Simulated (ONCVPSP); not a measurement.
# Tin: generating and testing an ONCV potential

Task: generate the file, and judge it by its errors in other configurations, its logarithmic derivatives, its ghosts and its cutoff.

Program: ONCVPSP 4.0.1.1 (patched build). Reference atom: PBEsol, scalar-relativistic, spherical and spin-unpolarised. All values are calculated.

**1. Settings**

Typed settings, in words:

* element: tin (Sn, Z = 50)
* type: optimised norm-conserving Vanderbilt (ONCV)
* frozen core: [Kr] 4d10
* valence charge: 4
* reference configuration: 5s2 (charge +2)
* partial waves: 5s: rc 2.10 bohr, ncon 5, nbas 9, qcut 2.6 1/bohr, 2 projectors, debl 2.7 Ha; p scattering state at 0.07 Ha: rc 2.05 bohr, ncon 4, nbas 8, qcut 3.4 1/bohr, 2 projectors, debl 2.3 Ha
* local potential: polynomial inside 1.35 bohr (lpopt 5, dvloc0 0 Ha)
* core correction: polynomial model core, fcfact 0.2

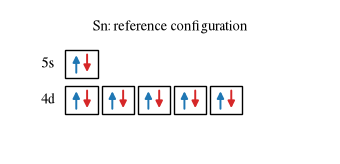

The outer shells as boxes. The arrows follow Hund's rule for the drawing; the calculation itself is spin-unpolarised.

The nodes and maxima of the atom's own shells, from an earlier all-electron run, set the scale for the radii.

All-electron outer shells of the reference configuration (PBEsol, scalar-relativistic, ld1.x):

```
shell  level (eV)  outermost node (bohr)  outermost maximum (bohr)
   4d      -43.20                   0.39                      0.88
   5s      -26.16                   0.98                      1.94
   5p      -17.79                   1.08                      2.31
```

**2. Generating the potential**

Sn.dat

```
# ATOM AND REFERENCE CONFIGURATION
# atsym  z   nc   nv     iexc    psfile
  Sn 50.00    9    1  -116133      upf
#
#   n    l    f
    1    0    2.00
    2    0    2.00
    2    1    6.00
    3    0    2.00
    3    1    6.00
    3    2   10.00
    4    0    2.00
    4    1    6.00
    4    2   10.00
    5    0    2.00
#
# PSEUDOPOTENTIAL AND OPTIMIZATION
# lmax
    1
#
#   l,   rc,      ep,       ncon, nbas, qcut
    0    2.10    0.00    5    9    2.60
    1    2.05    0.07    4    8    3.40
#
# LOCAL POTENTIAL
# lloc, lpopt,  rc(5),   dvloc0
    4    5    1.35    0.00
#
# VANDERBILT-KLEINMAN-BYLANDER PROJECTORs
# l, nproj, debl
    0    2    2.70
    1    2    2.30
#
# MODEL CORE CHARGE
# icmod, fcfact, rcfact
    1    0.20    0.00
#
# LOG DERIVATIVE ANALYSIS
# epsh1, epsh2, depsh
   -2.00    5.00    0.02
#
# OUTPUT GRID
# rlmax, drl
    6.00    0.01
#
# TEST CONFIGURATIONS
# ncnf
    4
# nvcnf
#   n    l    f
    2
    5    0    2.00
    5    1    2.00
#
    2
    5    0    2.00
    5    1    1.00
#
    1
    5    0    1.00
#
    2
    5    0    1.00
    5    1    3.00
#
```

Started as:

```
$ oncvpsp.x < Sn.dat > Sn.out
```

The output, Sn.out (without the consistency checks and plot data):

```text
ONCVPSP  (Optimized Norm-Conservinng Vanderbilt PSeudopotential)
scalar-relativistic version 4.0.1.1, modified

#   n    l    f        energy (Ha)
    1    0    2.00    -1.0663444E+03
    2    0    2.00    -1.6153686E+02
    2    1    6.00    -1.4510293E+02
    3    0    2.00    -3.1683341E+01
    3    1    6.00    -2.6313773E+01
    3    2   10.00    -1.8041641E+01
    4    0    2.00    -5.5581171E+00
    4    1    6.00    -3.9343909E+00
    4    2   10.00    -1.5877277E+00
    5    0    2.00    -9.6138521E-01

Reference configufation results
  iterations    22
  all-electron total energy (Ha)   -6.17368576D+03

Begin loop to  construct optimized pseudo wave functions
and semi-local pseudopoentials for all angular momenta

   Wellstate for l =  0  n =  7
     eigenvalue =   1.7386
     asymptotic potential =   2.2386
     half-point radius =  3.4963

Calculating optimized projector #   1

 for l=   0

    Fraction of norm inside rc  0.481913
    Optimizing pswf for qcut=   2.61 a_B^-1,  ecut=   3.40 Ha
    Residual kinetic energy error=  2.41D-02 Ha

    Energy error per electron        Cutoff
         Ha          eV             Ha
         0.01000     0.27211        4.61
         0.00100     0.02721       35.27
         0.00010     0.00272       47.72
         0.00001     0.00027       53.93

Calculating optimized projector #   2

 for l=   0

    Fraction of norm inside rc  0.083123
    Optimizing pswf for qcut=   2.61 a_B^-1,  ecut=   3.40 Ha
    Residual kinetic energy error=  1.57D-01 Ha

    Energy error per electron        Cutoff
         Ha          eV             Ha
         0.01000     0.27211        9.97
         0.00100     0.02721       24.56
         0.00010     0.00272       44.56
         0.00001     0.00027       64.36

WARNING wellstate: moderately localized bound state found for n= 5 l=  1
WARNING scattering state with energy  0.05000000
WARNING will be used for the first projector

   Wellstate for l =  1  n =  6
     eigenvalue =   0.0500
     asymptotic potential =   0.5500
     half-point radius =  4.6123

   Wellstate for l =  1  n =  7
     eigenvalue =   2.3500
     asymptotic potential =   2.8500
     half-point radius =  3.3991

Calculating optimized projector #   1

 for l=   1

    Fraction of norm inside rc  0.136002
    Optimizing pswf for qcut=   3.40 a_B^-1,  ecut=   5.79 Ha
    Residual kinetic energy error=  2.46D-03 Ha

    Energy error per electron        Cutoff
         Ha          eV             Ha
         0.01000     0.27211        3.71
         0.00100     0.02721        7.63
         0.00010     0.00272       37.90
         0.00001     0.00027       47.66

Calculating optimized projector #   2

 for l=   1

    Fraction of norm inside rc  0.091091
    Optimizing pswf for qcut=   3.40 a_B^-1,  ecut=   5.79 Ha
    Residual kinetic energy error=  4.70D-02 Ha

    Energy error per electron        Cutoff
         Ha          eV             Ha
         0.01000     0.27211        7.87
         0.00100     0.02721       21.07
         0.00010     0.00272       57.29
         0.00001     0.00027       69.26

Construct Vanderbilt / Kleinmman-Bylander projectors

B matrix Hermiticity error, ll=   0
   1   2   -1.7339E-04

  Orthonormal projector coefficients  9.8414E+00  1.5234E+00

B matrix Hermiticity error, ll=   1
   1   2    1.0331E-04

  Orthonormal projector coefficients  6.9922E+00  1.0554E+00

Model core correction analysis
  based on d2Exc/dn_idn_j

d2excae - all-electron derivatives

   -3.124425D-02

d2excps - pseudofunction derivatives with no core correction

   -5.103612D-02

rms 2nd derivative error    1.979186E-02

Polynomial model core charge

d2excps - pseudofunction derivatives with core correction

   -3.442760D-02

rms 2nd derivative error    3.183348E-03

Pseudoatom total energy   -2.662336

Diagnostic tests using Vanderbilt-Kleinman-Bylander pseudopotentials
  1 or more projectors used as specified by nproj input data

   l    rcore       rmatch      e in        delta e   norm test  slope test

   0   2.1050504   2.1689643  -0.9613852   0.0000003   1.0003463   1.0003820
   0   2.1050504   2.1689643   1.7386148   0.0000188   1.0002213   1.0002213

   1   2.0552780   2.1176807   0.0500000   0.0000054   1.0000983   1.0000983
   1   2.0552780   2.1176807   2.3500000   0.0000046   1.0006970   1.0006970

 Testing for bound ghosts
   n   l    E NL Schr. Eq   E Basis Diag.   E Cutoff

       0                       -1.056886     78.42  WARNING - GHOST(-)
   1   0       -0.961385       -0.960988     78.42

   2   1       -0.655245       -0.651292     71.71

 Testing for highly-localized positive-energy ghosts
       l    <radius>/rc     E Basis Diag.   E Cutoff

       1        0.306144        2.747436     71.71  WARNING - GHOST(+)

Test configuration 0

   n   l     f        eae           eps        diff
   1   0  2.0000-1066.34438910
   2   0  2.0000 -161.53686060
   2   1  6.0000 -145.10293374
   3   0  2.0000  -31.68334140
   3   1  6.0000  -26.31377313
   3   2 10.0000  -18.04164109
   4   0  2.0000   -5.55811708
   4   1  6.0000   -3.93439093
   4   2 10.0000   -1.58772769
   5   0  2.0000   -0.96138521   -0.96138489    3.22D-07

    Total energies and differences
      AE_ref= -6.17368576D+03  AE_tst= -6.17368576D+03  dif=  0.00D+00
      PS_ref= -2.66233617D+00  PS_tst= -2.66233617D+00  dif=  4.44D-16
      PSP excitation error= -4.44D-16

Test configuration 1

psatom: WARNING lschvkbb convergence error n,l,iter=   1   0  13
ea(ii),et,emin,emax -8.456382E-01 -9.113383E-01 -9.113383E-01 -9.113383E-01
run_config: WARNING for fully non-local PS atom, stg. 2
 WARNING no output for configuration 2

Test configuration 2

psatom: WARNING lschvkbb convergence error n,l,iter=   1   0  30
ea(ii),et,emin,emax -7.966886E-01 -8.615271E-01 -8.615271E-01 -8.615271E-01
run_config: WARNING for fully non-local PS atom, stg. 2
 WARNING no output for configuration 3

Test configuration 3

   n   l     f        eae           eps        diff
   1   0  2.0000-1066.79646050
   2   0  2.0000 -161.98282791
   2   1  6.0000 -145.54927930
   3   0  2.0000  -32.12891357
   3   1  6.0000  -26.75933905
   3   2 10.0000  -18.48697200
   4   0  2.0000   -6.00107910
   4   1  6.0000   -4.37663738
   4   2 10.0000   -2.02339065
   5   0  1.0000   -1.32156417   -1.32905718   -7.49D-03

    Total energies and differences
      AE_ref= -6.17368576D+03  AE_tst= -6.17254596D+03  dif=  1.14D+00
      PS_ref= -2.66233617D+00  PS_tst= -1.51866204D+00  dif=  1.14D+00
      PSP excitation error= -3.88D-03

Test configuration 4

psatom: WARNING lschvkbb convergence error n,l,iter=   1   0  31
ea(ii),et,emin,emax -7.985538E-01 -8.784091E-01 -8.784091E-01 -8.784091E-01
run_config: WARNING for fully non-local PS atom, stg. 2
 WARNING no output for configuration 5
```

Wall time 3.7 s (1 thread of Neoverse-V1, shared host).

The projector energies used in the p channel were 0.050, 2.350 Ha; the program set a typed value aside.

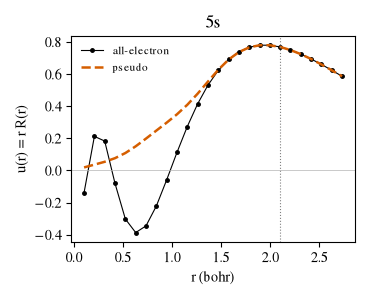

All-electron and pseudo partial waves (5s), with the matching radii dotted. The curves join 26 sampled radii, too few to resolve the innermost nodes.

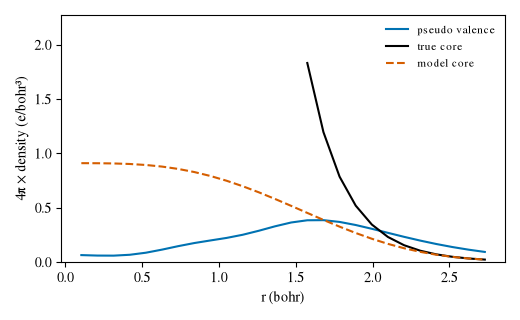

Valence density, true core and model core. The true core is left out near the nucleus, where the program caps it.

**3. Transferability, from the output's test configurations**

3 tests gave no usable energy difference (5s2 5p2; 5s2 5p1; 5s1 5p3).

Energies count from the reference configuration 5s2; the error is all-electron less pseudo.

| valence configuration | charge | ΔE all-electron (eV) | error AE − PS (meV) |
| --- | --- | --- | --- |
| 5s1 | +3 | 31.015 | -106 |

**4. Logarithmic derivatives**

Taken from the files of the generation run. The phase is arctan(r·R′/R) of the radial function R, unwrapped, with energies in Ha. A pole is an energy at which the radial function vanishes at the test radius. The pseudo phase is shifted by a multiple of π to meet the all-electron one at the reference energy. Levels narrower than the energy grid can be missing from the poles. The last column is the largest difference on the grid between −0.5 and +0.5 Ha.

| channel | radius (bohr) | reference (Ha) | poles AE | poles PS | window around the reference with phases within 0.05 rad (Ha) | largest difference near zero (rad) |
| --- | --- | --- | --- | --- | --- | --- |
| s | 2.13 | -0.96 | 0.67 | -1.06, 0.67 | -1.0 to 3.4 | 0.000 |
| p | 2.08 | 0.05 | 1.75 | 1.75, 2.76 | below 2.7 | 0.002 |

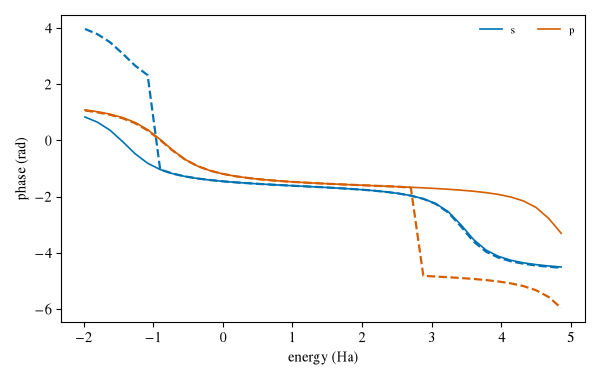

All-electron (solid) and pseudo (dashed) phases against energy.

**5. Plane-wave cutoff and ghosts**

Read off the output, the cutoffs (Ha) at which the residual kinetic energy of the hardest occupied pseudo-wave falls to 1 and 0.1 mHa per electron: 35 Ha and 48 Ha.

The program's own ghost test: GHOST(-) flagged for s at -28.8 eV; GHOST(+) flagged for p at 74.8 eV.

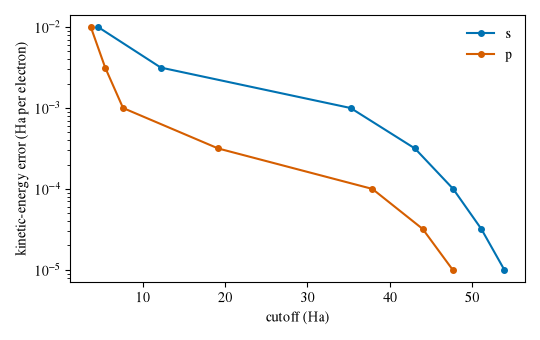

Convergence profile of the first projector's wave in each channel.

**6. Summary of results**

| quantity | value |
| --- | --- |
| cutoffs for 1 and 0.1 mHa per electron, occupied waves | 35 Ha and 48 Ha |
| bound ghosts | s at -28.76 eV |
| GHOST(+) flags | p at 75 eV |
| largest test error (AE − PS) | -106 meV, for 5s1 (3 tests unsolved) |
| largest phase difference near zero energy, channels read | 0.002 rad |
| rms error of d²Exc/dn², without and with the model core | 19.79 and 3.18 mHa |
| projector energies reset by the program | p: 0.050, 2.350 Ha |

A bound ghost (s) makes it unfit for use: electrons can fall into a state that the atom doesn't have. By total energies transferability is poor: the largest error is 106 meV on 31.0 eV, for 5s1. Of the tests 3 gave no usable energy difference, which is a warning in itself. The potential is hard: the looser tolerance needs 35 Ha. Near zero energy the phases of the channels with partial waves agree within 0.002 rad. The pseudo curves have a pole with no partner nearby in the atom's: s at -1.06 Ha. The program also flags highly localised states, GHOST(+) (p).
